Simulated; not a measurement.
# Sr3W: from a guess to a relaxed structure, part 2 of 2

Where does this trial cell of Sr3W go when cell and atoms are let free?

DFT PBE, scalar-relativistic, plane waves, PAW. Earlier steps stand in the parts before.

### Step 4. Another rough relaxation

The end of the coarse run is made exact in the group found at a tolerance of 0.06 Å and reduced to its primitive cell.

The input, input.yaml:

```yaml
crystal:
  lattice:
    - [6.9239676443, 0.0, 0.0]
    - [-3.4619838222, 5.996331875, 0.0]
    - [0.0, 0.0, 3.2003088636]
  atoms:
    - { symbol: Sr, position: [0.5, 0.0, 0.5] }
    - { symbol: Sr, position: [0.0, 0.5, 0.5] }
    - { symbol: Sr, position: [0.5, 0.5, 0.5] }
    - { symbol: W, position: [0.0, 0.0, 0.5] }
basis:
  ecutwfc: 420
kpoints:
  mp_grid: { grid: [3, 3, 6] }
hamiltonian:
  xc: pbe
scf:
  occupations: { method: gaussian, width: 0.1 }
  lower_state_search: "off"
output:
  forces: true
  stress: true
  eigenvalues: true
relax:
  adjacent_minimum: "off"
  f_tol: 0.04
  max_steps: 70
  cell: { stress_tol: 0.4 }
```

Started as:

```
dft run input.yaml --threads 1 --pin off --max-ram 2048MiB --backend cpu --events-out ev --progress --plain --runs-dir out
```

What it wrote (excerpt; [...] marks lines left out):

```text
[...]
relax step   3: F+E_penalty+E_count = -21011.71365025 eV  Δ(F+E_penalty+E_count) = +4.100e-5 eV  max|allowed force component| = 3.366e-29 eV/Å  Δτ_max = 0.0000 Å  P = -0.053 GPa  Ω = 132.069 Å³  stress off target by 3.80e-1 GPa  SCF on the basis re-selected at this cell (its energy is not [...]
SCF converged after 6 iterations
Free energy (F): -21011.713650 eV
[...]
E sigma→0 (E₀):  -21011.689721 eV
Entropy (-TS):   -0.047859 eV (-11.965 meV/atom)
Fermi energy:    9.083440 eV
[...]
--- Forces (eV/Å), atoms counted from 1 ---
  atom   1  Sr     0.00000000     0.00000000    -0.00000000
  atom   2  Sr     0.00000000    -0.00000000     0.00000000
  atom   3  Sr     0.00000000    -0.00000000    -0.00000000
  atom   4  W      0.00000000    -0.00000000     0.00000000
[...]
--- Stress (GPa, compression-positive) ---
        0.110018      -0.000000       0.000000
       -0.000000       0.110018      -0.000000
        0.000000      -0.000000      -0.380007
  P = ⅓ Tr σ = -0.0533 GPa (-0.533 kbar)
--- Band table (eV; the first three rows and the last of 12) ---
[... band rows left out ...]
[...]
--- Relaxed structure (2 steps of the walk, 2 accepted, 1 SCFs on fresh bases) ---
  F+E_penalty+E_count = -21011.71365025 eV   max|allowed force component| = 3.366e-29 eV/Å   (the final SCF, on the basis selected at the relaxed cell)
  cell:  # Å, volume = 132.0692 Å³
    - [6.94579318919415, 2.8958454901840382e-11, 0.0]
    - [-3.4728965946221537, 6.015233351260588, 0.0]
    - [0.0, 0.0, 3.161020024079558]
  atoms:
    - { symbol: Sr, position: [0.49999999999999994, 0.0, 0.5] }
    - { symbol: Sr, position: [0.0, 0.49999999999999994, 0.5] }
    - { symbol: Sr, position: [0.4999999999999999, 0.49999999999999994, 0.5] }
    - { symbol: W, position: [6.565669190814628e-36, 5.0185106509086814e-36, 0.5] }
```

It took 6.9 s on 1 thread of Intel Xeon Platinum 8375C at 2.90GHz (Ice Lake), shared host; peak memory 0.45 GiB.

### Step 5. Full relaxation

The end of the coarse run is made exact in the group found at a tolerance of 0.06 Å and reduced to its primitive cell.

The input, input.yaml:

```yaml
crystal:
  lattice:
    - [6.9457931892, 0.0, 0.0]
    - [-3.4728965946, 6.0152333513, 0.0]
    - [0.0, 0.0, 3.1610200241]
  atoms:
    - { symbol: Sr, position: [0.5, 0.0, 0.5] }
    - { symbol: Sr, position: [0.0, 0.5, 0.5] }
    - { symbol: Sr, position: [0.5, 0.5, 0.5] }
    - { symbol: W, position: [0.0, 0.0, 0.5] }
basis:
  ecutwfc: 420
kpoints:
  mp_grid: { grid: [12, 12, 14] }
hamiltonian:
  xc: pbe
scf:
  occupations: { method: gaussian, width: 0.1 }
output:
  forces: true
  stress: true
  eigenvalues: true
  write_density: true
  write_potential: true
  elf: true
  volumetric_format: npy
relax:
  adjacent_minimum: "off"
  f_tol: 0.01
  max_steps: 80
  cell: { stress_tol: 0.05 }
```

Started as:

```
dft run input.yaml --threads 1 --pin off --max-ram 2048MiB --backend cpu --events-out ev --progress --plain --runs-dir out
```

What it wrote (excerpt; [...] marks lines left out):

```text
Warning: RAYON_NUM_THREADS=1 ignored (pool sized by the plan → 1); use --threads N
[...]
[... 4 set-up lines as earlier in the session ...]
[...]
Crystal: 4 atoms, lattice volume = 132.069 Å³
Basis set: ecut = 420 eV, 2621 PW (Γ), exchange–correlation on 96×96×48 points (8 copies of the dense FFT grid, shifted against one another)
Bands: 27, of which v1, the nominal top of the filled ones, is band 22 counted from 1 (21 counted from 0)
[... 2 set-up lines as earlier in the session ...]
k-points: 152 of 2016
[...]
SCF iter   1: F=—  HF=-21011.705705 eV  |F-HF|=—  |Δ(HF+E_count)|=         —  Δρ=7.14e-3  dr2=7.46e-2  ethr=1.77e-3  ⟨swp⟩=8.6  Hψ=24433  notcnv=0
[...]
        0.000302       0.000000       0.000000
        0.000000       0.000302       0.000000
        0.000000       0.000000       0.001245
  P = ⅓ Tr σ = 0.0006 GPa (0.006 kbar)
--- Band table (eV; the first three rows and the last of 152) ---
[... band rows left out ...]
[...]
--- Relaxed structure (3 steps of the walk, 3 accepted, 1 SCFs on fresh bases) ---
  F+E_penalty+E_count = -21011.69716023 eV   max|allowed force component| = 6.521e-29 eV/Å   (the final SCF, on the basis selected at the relaxed cell)
  cell:  # Å, volume = 132.7772 Å³
    - [6.950090794421018, 0.0, 0.0]
    - [-3.475045397210509, 6.018955186576972, 5.271791369887886e-19]
    - [0.0, 2.7703394215819167e-19, 3.1740359899428907]
  atoms:
    - { symbol: Sr, position: [0.5000000000000001, -3.009265538105056e-36, 0.5000000000000001] }
    - { symbol: Sr, position: [-1.1506728891087787e-20, 0.5000000000000001, 0.5000000000000001] }
    - { symbol: Sr, position: [0.5000000000000001, 0.5000000000000001, 0.5000000000000001] }
    - { symbol: W, position: [4.513898307157584e-36, 3.009265538105056e-36, 0.5000000000000001] }
```

Wall time 1.7 min (1 thread of Intel Xeon Platinum 8375C at 2.90GHz (Ice Lake), shared host); peak memory 0.74 GiB.

The steps of the relaxation:

| step | energy from step 1 (eV/cell) | largest force component (eV/Å) | pressure (GPa) | volume (Å³) |
| --- | --- | --- | --- | --- |
| 1 | 0.0000 | 0.0000 | 0.12 | 132.07 |
| 2 | -0.0004 | 0.0000 | 0.03 | 132.58 |
| 3 | -0.0004 | 0.0000 | 0.00 | 132.78 |
| 4 | -0.0005 | 0.0000 | 0.00 | 132.78 |

Step 1 is the start. Step 4 repeats the geometry before it on a plane-wave basis chosen anew for that cell, so its energy need not be comparable with the rows above.

|  | before | after | change |
| --- | --- | --- | --- |
| a (Å) | 6.946 | 6.950 | +0.1 % |
| b (Å) | 6.946 | 6.950 | +0.1 % |
| c (Å) | 3.161 | 3.174 | +0.4 % |
| volume (Å³/atom) | 33.02 | 33.19 | +0.5 % |
| shortest distance (Å) | 3.161 | 3.174 | +0.4 % |
| space group (0.01 Å) | P6/mmm | P6/mmm | same |

The run keeps the 24 symmetry operations of the start, so it could not have lowered the symmetry.

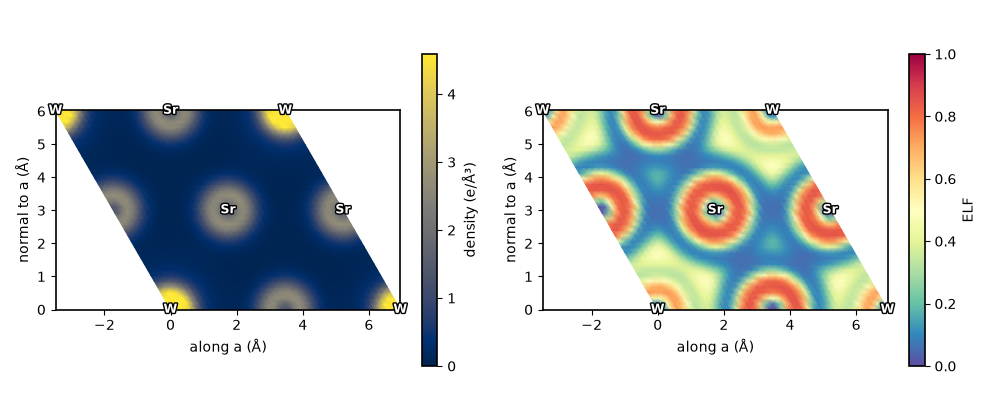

Density (left) and ELF (right) in a lattice plane of the grid's cell (edges 6.95 and 6.95 Å, at 0.500 of the third edge), which holds Sr and W. Only atoms in the plane are labelled; the density scale stops at 4.59 e/Å³. Both are smooth fields of the valence electrons: close to the nuclei they are not physical.

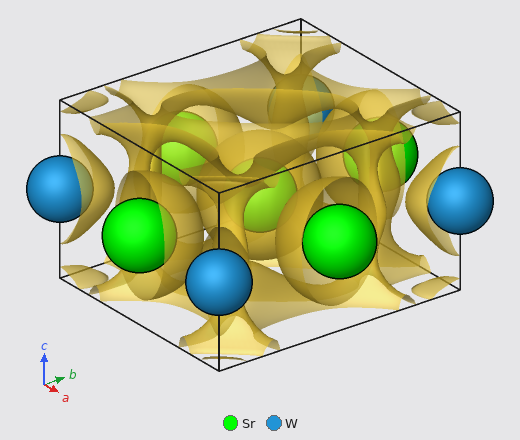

Surface of ELF = 0.44, drawn in one cell.

Maxima of ELF outside the ion cores: 0.81 between the atoms, 2.5 Å from Sr; 0.50 on the W–W line, 1.6 Å from W.

### Step 6. Outcome

What follows sums up all 2 parts. Changes of volume or cell count from the first structure of part 1.

| quantity | value |
| --- | --- |
| symmetry at the end (tolerance 0.05 Å) | space group P6/mmm (No. 191) |
| conventional cell | a = 6.950 Å, b = 6.950 Å, c = 3.174 Å, α = 90.00°, β = 90.00°, γ = 120.00° |
| volume | 33.19 Å³/atom |
| energy over the elements | +1.45 eV/atom |
| gap on the mesh | none (metal) |

The space group P6/mmm (No. 191) is kept, and the volume per atom grows by 0.9 % from the first guess. With a positive formation energy it can't be a ground state. No finished test with a distortion of lower symmetry is shown, so the end may be a saddle point. The runs treat W without spin-orbit coupling.
